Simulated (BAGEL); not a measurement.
**A workflow on C2H5ClSi (SMILES ClC1C[SiH2]1)**

Aim: a single-point energy (HF/def2-SV(P)), then the energy (NEVPT2(2,2)/def2-SV(P)), then a single-point energy (CASPT2(2,2)/def2-SV(P)) of C2H5ClSi. 

The results are computed with BAGEL 1.2.2.

1 further run of the same task is left out (set aside as unsound or not needed).

## Step 1: Starting point

The species is C2H5ClSi (9 atoms), meant as a singlet with charge 0. SMILES: `ClC1C[SiH2]1`. The shape is that of a PBE0-D4/def2-TZVP optimisation.

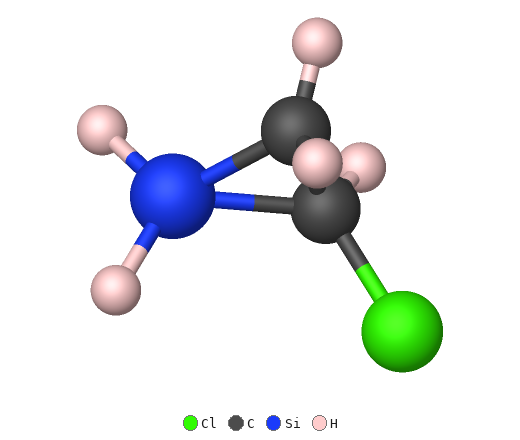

Viewed from a chosen angle; chlorine green, carbon dark grey, silicon blue, hydrogen pink.

## Step 2: A single-point energy at HF/def2-SV(P) (density fitting with svp-jkfit) (run 1)

Input file job.json:

```json
{ "bagel": [

{
  "title": "molecule",
  "basis": "def2-sv_p_.json",
  "df_basis": "svp-jkfit",
  "angstrom": "false",
  "geometry": [
    { "atom": "Cl", "xyz": [    -1.15311088,    -0.78726368,    -4.26001716 ] },
    { "atom": "C", "xyz": [    -0.83639278,     0.70581271,    -1.30372205 ] },
    { "atom": "C", "xyz": [     1.75820119,     0.57655544,    -0.02702308 ] },
    { "atom": "Si", "xyz": [    -0.78896066,    -1.08678149,     1.70812344 ] },
    { "atom": "H", "xyz": [    -1.69999762,     2.56360246,    -1.35020932 ] },
    { "atom": "H", "xyz": [     3.13562256,    -0.60905873,    -0.97925608 ] },
    { "atom": "H", "xyz": [     2.54300445,     2.36007896,     0.61246024 ] },
    { "atom": "H", "xyz": [    -0.85566799,    -3.87034808,     1.58491330 ] },
    { "atom": "H", "xyz": [    -1.93489058,     0.06009329,     3.98221986 ] }
  ]
},

{
  "title": "hf",
  "charge": 0
},

{
  "title": "print",
  "file": "orbitals.molden",
  "orbitals": "true"
}

]}
```

The basis set def2-SV(P) is read from a file made from the Basis Set Exchange's data (not shown).

Run with:

```console
$ BAGEL_NUM_THREADS=1 BAGEL job.json > job.out
```

Output:

```text
* using 1 threads per process

  ===============================================================
  ===============================================================

  *** Geometry ***

  { "atom" : "Cl", "xyz" : [     -1.153111,     -0.787264,     -4.260017 ] },
  { "atom" : "C", "xyz" : [     -0.836393,      0.705813,     -1.303722 ] },
  { "atom" : "C", "xyz" : [      1.758201,      0.576555,     -0.027023 ] },
  { "atom" : "Si", "xyz" : [     -0.788961,     -1.086781,      1.708123 ] },
  { "atom" : "H", "xyz" : [     -1.699998,      2.563602,     -1.350209 ] },
  { "atom" : "H", "xyz" : [      3.135623,     -0.609059,     -0.979256 ] },
  { "atom" : "H", "xyz" : [      2.543004,      2.360079,      0.612460 ] },
  { "atom" : "H", "xyz" : [     -0.855668,     -3.870348,      1.584913 ] },
  { "atom" : "H", "xyz" : [     -1.934891,      0.060093,      3.982220 ] },

  Number of auxiliary basis functions:      496

  Since a DF basis is specified, we compute 2- and 3-index integrals:
    o Being stored without compression. Storage requirement is 0.022 GB

  Number of basis functions:       74
  Number of electrons      :       48

    * METHOD: MOLECULE                             0.22

  *** RHF ***

  === Nuclear Repulsion ===
   202.0127399135

      * DIIS with orbital gradients will be used.

  === RHF iteration (def2-sv_p_.json) ===
      0       -826.60034498          0.01351709           0.06
      1       -826.69097164          0.00661540           0.06
      2       -826.70997633          0.00163017           0.06
      3       -826.71158191          0.00036673           0.06
      4       -826.71165835          0.00009802           0.06
      5       -826.71166534          0.00002556           0.06
      6       -826.71166612          0.00000987           0.06
      7       -826.71166624          0.00000281           0.06
      8       -826.71166625          0.00000106           0.06
      9       -826.71166625          0.00000049           0.06
     10       -826.71166625          0.00000018           0.06
     11       -826.71166625          0.00000008           0.06
     12       -826.71166625          0.00000002           0.06
     13       -826.71166625          0.00000001           0.06
    * SCF iteration converged.

    * Permanent dipole moment:
           (   -0.083581,    -0.176259,    -0.869926) a.u.

    * METHOD: HF                                   0.98

    * METHOD: PRINT                                0.01

  ===============================================================
```

Run time: 1.4 s. Hardware: 1 thread of Arm Neoverse V1, shared host; peak memory 0.15 GiB.

## Step 3: The energy at NEVPT2(2,2)/def2-SV(P) (density fitting with svp-jkfit) (run 2)

Input file input.json:

```json
{ "bagel": [

{
  "title": "molecule",
  "basis": "def2-sv_p_.json",
  "df_basis": "svp-jkfit",
  "geometry": [
    { "atom": "Cl", "xyz": [ -1.15311088, -0.78726368, -4.26001716 ] },
    { "atom": "C", "xyz": [ -0.83639278,  0.70581271, -1.30372205 ] },
    { "atom": "C", "xyz": [  1.75820119,  0.57655544, -0.02702308 ] },
    { "atom": "Si", "xyz": [ -0.78896066, -1.08678149,  1.70812344 ] },
    { "atom": "H", "xyz": [ -1.69999762,  2.56360246, -1.35020932 ] },
    { "atom": "H", "xyz": [  3.13562256, -0.60905873, -0.97925608 ] },
    { "atom": "H", "xyz": [  2.54300445,  2.36007896,  0.61246024 ] },
    { "atom": "H", "xyz": [ -0.85566799, -3.87034808,  1.58491330 ] },
    { "atom": "H", "xyz": [ -1.93489058,  0.06009329,  3.98221986 ] }
  ]
},
{ "title": "hf" },
{ "title": "nevpt2", "nstate": 1, "nact": 2, "nclosed": 23, "active": [13, 33], "maxiter": 200, "natocc": true, "ncore": 12 },
{ "title": "print", "file": "orbitals.molden", "orbitals": true }

]}
```

The basis set def2-SV(P) is read from a file made from the Basis Set Exchange's data (not shown).

Run with:

```console
$ BAGEL_NUM_THREADS=1 BAGEL input.json > input.out
```

Output:

```text
* using 1 threads per process

  ===============================================================
  ===============================================================

  *** Geometry ***

  { "atom" : "Cl", "xyz" : [     -1.153111,     -0.787264,     -4.260017 ] },
  { "atom" : "C", "xyz" : [     -0.836393,      0.705813,     -1.303722 ] },
  { "atom" : "C", "xyz" : [      1.758201,      0.576555,     -0.027023 ] },
[... 5 lines of this table left out ...]
  { "atom" : "H", "xyz" : [     -1.934891,      0.060093,      3.982220 ] },

  Number of auxiliary basis functions:      496

  Since a DF basis is specified, we compute 2- and 3-index integrals:
    o Being stored without compression. Storage requirement is 0.022 GB

  Number of basis functions:       74
  Number of electrons      :       48

    * METHOD: MOLECULE                             0.22

  *** RHF ***

  === Nuclear Repulsion ===
   202.0127399135

      * DIIS with orbital gradients will be used.

  === RHF iteration (def2-sv_p_.json) ===
      0       -826.60034498          0.01351709           0.06
      1       -826.69097164          0.00661540           0.06
      2       -826.70997633          0.00163017           0.06
[... 10 lines of this table left out ...]
     13       -826.71166625          0.00000001           0.05
    * SCF iteration converged.

    * Permanent dipole moment:
           (   -0.083581,    -0.176259,    -0.869926) a.u.

    * METHOD: HF                                   0.92

    * freezing 12 orbitals
  ---------------------------
      CASSCF calculation
  ---------------------------

    ==== Active orbitals : =====
         Orbital 13
         Orbital 33
    ============================

    * nstate   :      1
    * nclosed  :     23
    * nact     :      2
    * nvirt    :     49
  === CASSCF iteration (def2-sv_p_.json) ===

    * Using the second-order algorithm

      0  0      -826.71171381     1.35e-05      0.02

      1  0      -826.71249009     1.48e-04      0.20
[... 21 lines of this table left out ...]
     12  0      -826.72790671     5.81e-09      0.25

    * Second-order optimization converged. *

     guess   0:   closed 1.                   open ..

  === FCI iteration ===

      0  0      -826.71128734     7.43e-02      0.00
      1  0      -826.72779761     4.64e-03      0.00
      2  0 *    -826.72790671     7.95e-16      0.00

     * ci vector, state   0, <S^2> = 0.0000
       2.     0.9937937873
       .2    -0.1112380708

  === DF-NEVPT2 calculation ===

    * 3-index integral transformation done
    * assembly done

      NEVPT2 correlation energy:   -0.4560275014      0.11

          (+0)     -0.3545867815
          (+0)'    -0.0345100936
          (+1)     -0.0145821159
          (+1)'    -0.0000000000
          (+2)     -0.0010754818
          (-1)     -0.0458079221
          (-1)'     0.0000000000
          (-2)     -0.0054651065

      NEVPT2 total energy:       -827.1839342144

    * METHOD: NEVPT2                               3.98

    * METHOD: PRINT                                0.01

  ===============================================================
```

Wall time 5.4 s (1 thread of Arm Neoverse V1, shared host); peak memory 0.15 GiB.

## Step 4: The energy at CASPT2(2,2)/def2-SV(P) (density fitting with svp-jkfit) (run 3)

Input file caspt2.json:

```json
{ "bagel" : [

{
  "title" : "molecule",
  "basis" : "def2-sv_p_.json",
  "df_basis" : "svp-jkfit",
  "geometry" : [
    { "atom" : "Cl", "xyz" : [ -1.15311088, -0.78726368, -4.26001716 ] },
    { "atom" : "C", "xyz" : [ -0.83639278,  0.70581271, -1.30372205 ] },
    { "atom" : "C", "xyz" : [  1.75820119,  0.57655544, -0.02702308 ] },
    { "atom" : "Si", "xyz" : [ -0.78896066, -1.08678149,  1.70812344 ] },
    { "atom" : "H", "xyz" : [ -1.69999762,  2.56360246, -1.35020932 ] },
    { "atom" : "H", "xyz" : [  3.13562256, -0.60905873, -0.97925608 ] },
    { "atom" : "H", "xyz" : [  2.54300445,  2.36007896,  0.61246024 ] },
    { "atom" : "H", "xyz" : [ -0.85566799, -3.87034808,  1.58491330 ] },
    { "atom" : "H", "xyz" : [ -1.93489058,  0.06009329,  3.98221986 ] }
  ]
},
{ "title" : "hf", "charge" : 0 },
{ "title" : "casscf", "nstate" : 1, "nact" : 2, "nclosed" : 23, "charge" : 0, "active" : [13, 33], "maxiter" : 200, "natocc" : true },
{ "title" : "print", "file" : "orbitals.molden", "orbitals" : true },
{ "title" : "smith", "method" : "caspt2", "ms" : true, "xms" : true, "sssr" : true, "shift" : 0.2, "shift_imag" : true, "ncore" : 12 }

]}
```

The basis set def2-SV(P) is read from a file made from the Basis Set Exchange's data (not shown).

Run with:

```console
$ BAGEL_NUM_THREADS=1 BAGEL caspt2.json > caspt2.out
```

Output:

```text
* using 1 threads per process

  ===============================================================
  ===============================================================

  *** Geometry ***

  { "atom" : "Cl", "xyz" : [     -1.153111,     -0.787264,     -4.260017 ] },
  { "atom" : "C", "xyz" : [     -0.836393,      0.705813,     -1.303722 ] },
  { "atom" : "C", "xyz" : [      1.758201,      0.576555,     -0.027023 ] },
[... 5 lines of this table left out ...]
  { "atom" : "H", "xyz" : [     -1.934891,      0.060093,      3.982220 ] },

  Number of auxiliary basis functions:      496

  Since a DF basis is specified, we compute 2- and 3-index integrals:
    o Being stored without compression. Storage requirement is 0.022 GB

  Number of basis functions:       74
  Number of electrons      :       48

    * METHOD: MOLECULE                             0.22

  *** RHF ***

  === Nuclear Repulsion ===
   202.0127399135

      * DIIS with orbital gradients will be used.

[... 6 lines left out ...]
    * SCF iteration converged.
[... 1 line left out ...]
    * Permanent dipole moment:
[... 27 lines left out ...]
    * Second-order optimization converged. *
[... 9 lines left out ...]
     * ci vector, state   0, <S^2> = 0.0000
[... 16 lines left out ...]
    * Zeroth order energy : state  0       -1.2228130509
[... 3 lines left out ...]
      -------------------------------------------  CASPT2 iteration  ---------------------------------------------------
       #      aibj      arbs      arbi      airj      risj      airs      arst      rist         Etot      error   time
      ------------------------------------------------------------------------------------------------------------------

       0  -0.35366  -0.00644  -0.04653  -0.01550  -0.00146  -0.03018   0.00000  -0.00000   -0.4537624  0.0023446   0.06
       1  -0.35399  -0.00652  -0.04681  -0.01580  -0.00156  -0.03095  -0.00000  -0.00000   -0.4556282  0.0003897   0.05
       2  -0.35402  -0.00653  -0.04680  -0.01581  -0.00156  -0.03097  -0.00000  -0.00000   -0.4556986  0.0000759   0.05
       3  -0.35402  -0.00653  -0.04680  -0.01580  -0.00157  -0.03098  -0.00000  -0.00000   -0.4557004  0.0000150   0.05
       4  -0.35402  -0.00653  -0.04681  -0.01580  -0.00157  -0.03098  -0.00000  -0.00000   -0.4557005  0.0000031   0.05
       5  -0.35402  -0.00653  -0.04681  -0.01580  -0.00157  -0.03098   0.00000   0.00000   -0.4557005  0.0000006   0.05

      ------------------------------------------------------------------------------------------------------------------

    * CASPT2 energy : state  0     -827.1865291958
        w/o shift correction       -827.1836072531
        reference weight              0.8524876544

    * METHOD: SMITH                                0.48

  ===============================================================
```

Wall time 5.7 s (1 thread of Arm Neoverse V1, shared host); peak memory 0.15 GiB.

## Step 5: Summary of results

| quantity | value |
| --- | --- |
| run 1, HF/def2-SV(P): total energy | -826.71167 Eh |
| run 1, HF/def2-SV(P): dipole moment | 2.27 D |
| run 1, HF/def2-SV(P): HOMO energy | -9.67 eV |
| run 1, HF/def2-SV(P): LUMO energy | 3.55 eV |
| run 1, HF/def2-SV(P): HOMO–LUMO gap | 13.22 eV |
| run 2, NEVPT2(2,2)/def2-SV(P): total energy | -827.18393 Eh |
| run 3, CASPT2(2,2)/def2-SV(P): total energy | -827.18653 Eh |
